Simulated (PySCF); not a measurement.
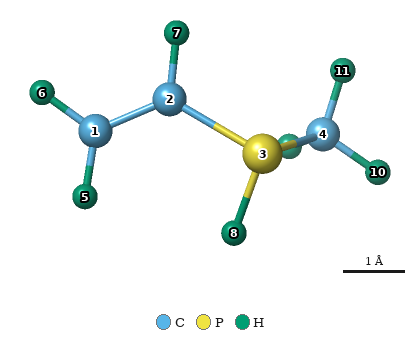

The structure as given in the input (ball-and-stick view, seen at a tilt; atoms are numbered from 1 in the order of the input).

NMR shielding calculation, with input and output: C3H7P

C3H7P, computed with GIAO PBE0/IGLO-III NMR shielding, non-relativistic, gas phase (PySCF 2.14.0).

The geometry comes from this level: PBE0-D3(BJ)/def2-SVP. Figures and captions count atoms from 1; the log counts them from 0 in places.

### The program's output
```
coarse grid: 9224 points
cycle   1  E = -459.5959488293  dE =  1.114e-01  |g| = 3.717e-01  |ddm| = 2.145e+00
cycle   2  E = -459.5896394841  dE =  6.309e-03  |g| = 3.829e-01  |ddm| = 6.171e-01
cycle   3  E = -459.6270983210  dE = -3.746e-02  |g| = 4.496e-02  |ddm| = 2.829e-01
cycle   4  E = -459.6275244976  dE = -4.262e-04  |g| = 2.110e-02  |ddm| = 5.985e-02
cycle   5  E = -459.6276217041  dE = -9.721e-05  |g| = 7.814e-03  |ddm| = 1.793e-02
cycle   6  E = -459.6276363873  dE = -1.468e-05  |g| = 2.216e-03  |ddm| = 7.217e-03
cycle   7  E = -459.6276375984  dE = -1.211e-06  |g| = 2.429e-04  |ddm| = 2.401e-03
final grid: 83160 points
cycle   8  E = -459.6297485460  dE = -5.768e-05  |g| = 7.372e-03  |ddm| = 3.452e-02
cycle   9  E = -459.6297432984  dE =  5.248e-06  |g| = 8.370e-03  |ddm| = 9.115e-03
cycle  10  E = -459.6297604001  dE = -1.710e-05  |g| = 5.689e-04  |ddm| = 5.510e-03
cycle  11  E = -459.6297604605  dE = -6.040e-08  |g| = 3.105e-04  |ddm| = 6.209e-04
cycle  12  E = -459.6297604815  dE = -2.096e-08  |g| = 1.202e-04  |ddm| = 2.347e-04
cycle  13  E = -459.6297604853  dE = -3.766e-09  |g| = 1.459e-05  |ddm| = 9.593e-05
cycle  14  E = -459.6297604853  dE = -4.741e-11  |g| = 1.562e-06  |ddm| = 1.232e-05
```

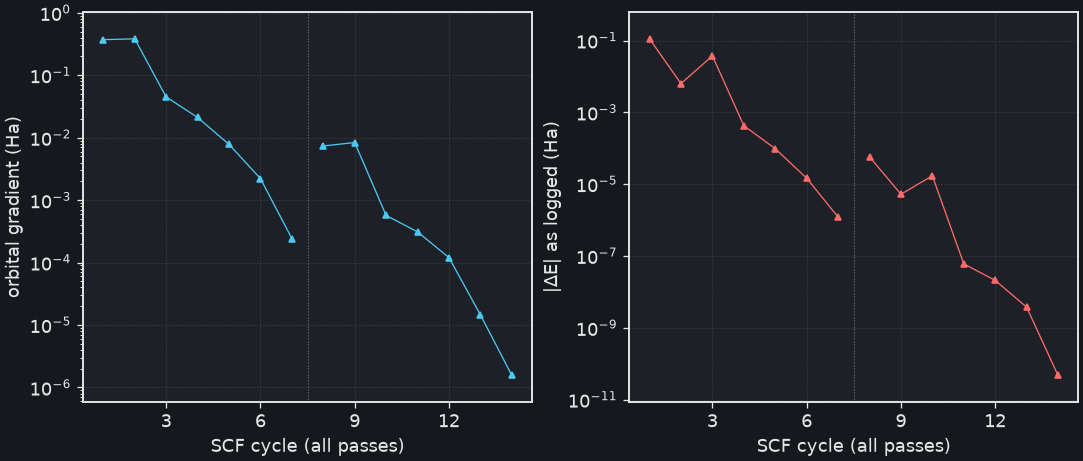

Convergence of the self-consistent field: orbital gradient and size of the energy change against the SCF cycle. The dotted line marks the change from a coarse to the final integration grid. The first 7 cycles use a coarse grid, the final grid takes over at cycle 8, and the field converges after 14 cycles in all.

```
converged SCF energy = -459.6297604853

GIAO shielding tensors (ppm)
atom      isotropic    diamagn.    paramagn.     s11        s22        s33       span
  0 C       53.065     254.852    -201.787    -63.867     70.104    152.958    216.825
  1 C       31.995     251.938    -219.942    -92.985     32.237    156.734    249.719
  2 P      382.748     971.139    -588.390    321.958    357.219    469.068    147.111
  3 C      174.760     251.145     -76.385    162.771    176.836    184.673     21.902
  4 H       25.501      32.223      -6.722     22.380     24.793     29.330      6.950
  5 H       25.654      29.723      -4.069     22.356     24.778     29.828      7.472
  6 H       24.903      31.057      -6.154     22.338     24.729     27.641      5.303
  7 H       27.294      32.139      -4.846     23.809     27.145     30.927      7.118
  8 H       29.899      30.676      -0.778     25.368     28.306     36.022     10.653
  9 H       30.367      28.530       1.836     26.260     27.540     37.300     11.040
 10 H       30.387      29.766       0.621     26.678     28.171     36.312      9.634
```

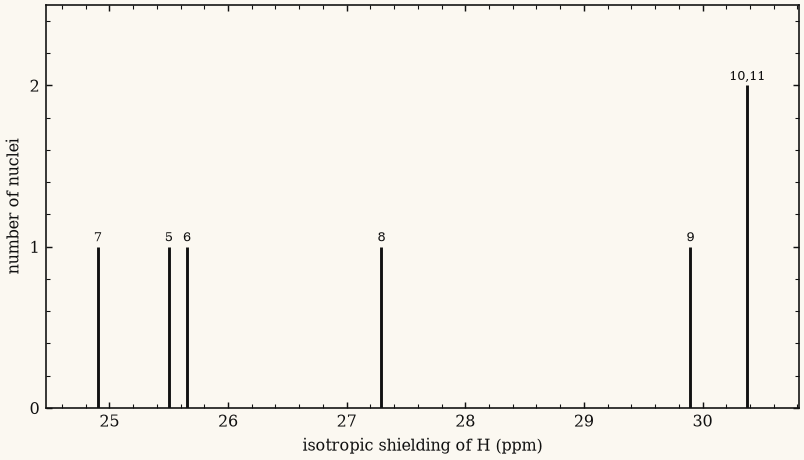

Isotropic shieldings of the hydrogen nuclei in this fixed geometry, labelled by atom number; shielding grows to the right, so chemical shift grows to the left. The least shielded is H7 (24.9 ppm), the most shielded H11 (30.4 ppm).

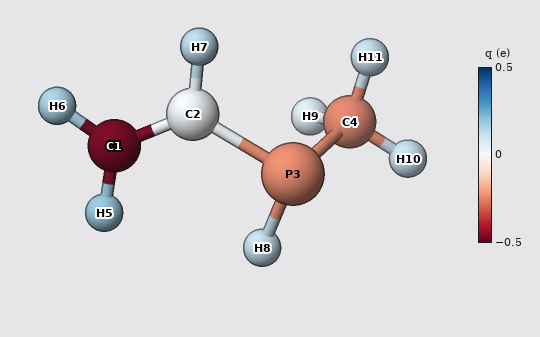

ESP-fitted charges, as the colour of each atom (ball-and-stick view, seen at an oblique angle; atoms are numbered from 1 in the order of the input). By element: C −0.47 to +0.02, P −0.23 and H +0.07 to +0.20 e.

This output came from the following input.

### The input
```
{"job": {"kind": "nmr", "xc": "PBE0", "basis": "IGLO-III", "pop": true}, "charge": 0, "multiplicity": 1}
C      1.984018    -0.177144    -0.642964
C      1.004066    -0.336934     0.251338
P     -0.268015     0.885058     0.703342
C     -1.803957    -0.016854     0.177782
H      2.054097     0.720159    -1.266825
H      2.760051    -0.936586    -0.781516
H      0.986069    -1.253069     0.857620
H     -0.121917     1.722398    -0.445374
H     -1.736555    -0.429247    -0.839033
H     -2.659240     0.672749     0.237038
H     -1.992230    -0.838106     0.885658
```

The first line tells a small driver script what to run in PySCF; the rest is the geometry in Å.

Run as:
```bash
OMP_NUM_THREADS=1 python <driver script> task.json out
```

### Key numbers

| quantity | value |
| --- | --- |
| outcome | converged |
| total energy | −459.629760 hartree |
| HOMO | −6.56 eV |
| LUMO | −0.32 eV |
| dipole moment | 1.11 D |
| isotropic shielding, C | 32.0 to 174.8 ppm |
| isotropic shielding, P | 382.7 ppm |
| isotropic shielding, H | 24.9 to 30.4 ppm |
| hardware | 1 CPU thread, shared host |
| wall time | 17 s |
| peak memory | 1.1 GiB |

Hardware: one thread of Intel Xeon Platinum 8375C. The machine was shared with other jobs.
